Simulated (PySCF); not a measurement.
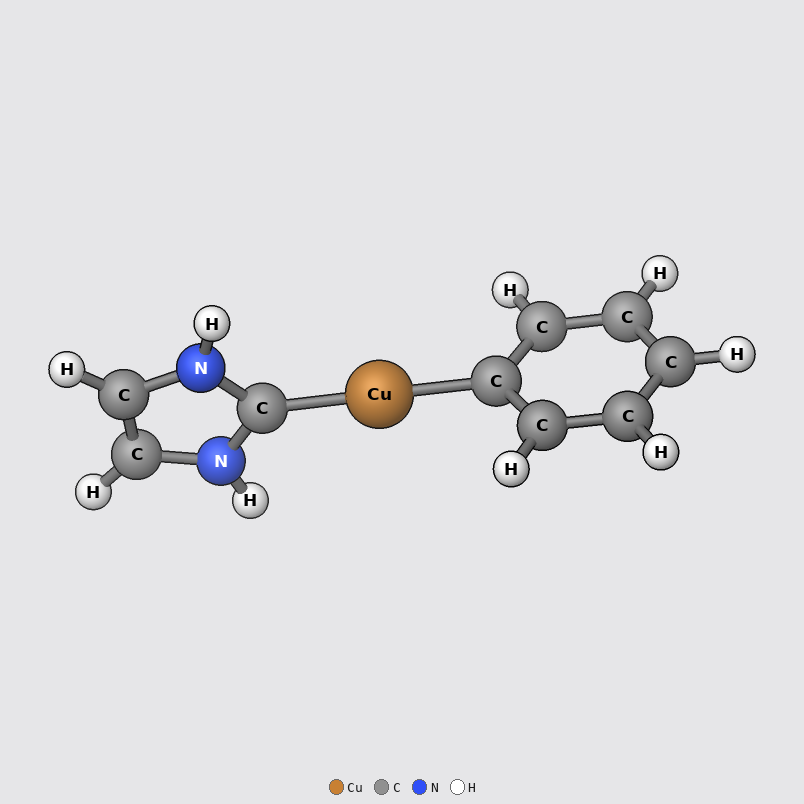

A metal compound. The species is neutral and a spin singlet. The geometry was computed by an optimisation with PBE0-D3(BJ)/def2-SVP. No frequency run is at hand to confirm it as a minimum.

> What is the coordination number of the metal, and which atoms bind to it?

Cu binds 2 atoms: 2 C at 1.92 Å. The arrangement is linear.

> Give the formal oxidation state and the d-electron count.

Cu(I), d¹⁰, counting the ligands as closed-shell ions or neutral donors.

The PBE0-D3(BJ)/def2-SVP geometry optimisation behind this (21 atoms in its input) needed 17 min on one thread of Intel Xeon at 2.5 GHz, with a peak memory of 1.6 GiB. The host was shared with other jobs, which can slow a run.
